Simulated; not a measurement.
# Electronic density of states of amorphous Bi₉.₂O₆₅.₁Te₂₅.₇

Amorphous Bi₉.₂O₆₅.₁Te₂₅.₇. The cell has 109 atoms. It was melted and quenched with a machine-learned potential, then relaxed with the functional used here. Computed with PBE (a plane-wave cutoff of 420 eV and the Γ point alone). The curves show what each element contributes.

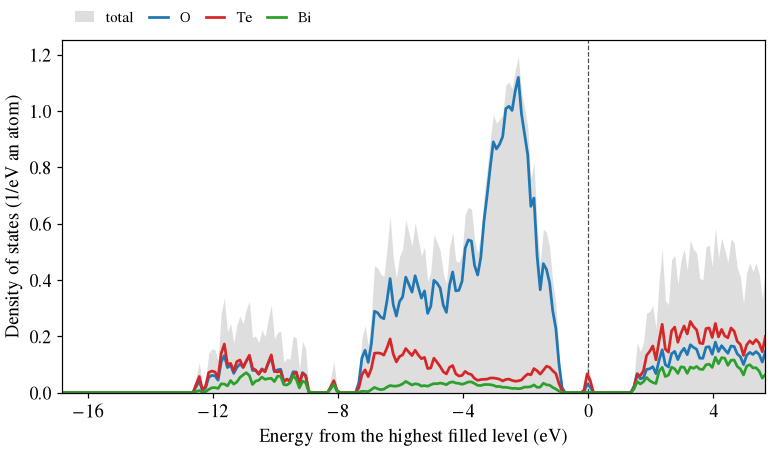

The gap between the highest filled and the lowest empty level is 1.5 eV. Only the Γ point was run; other k-points may narrow this a little. The uppermost 1.5 eV of filled states are mostly O p (about 75 %). Gaps from PBE are as a rule too small. Spin–orbit coupling is left out. This cell is one sample of the disorder; single levels at the edges of the gap, and with them its width, differ from sample to sample.

The run (SCF and DOS, PBE, Bi10Te28O71, 109 atoms, k-mesh 1×1×1, cutoff 420 eV) took 52 s on 4 threads of Arm Neoverse V2, shared host.
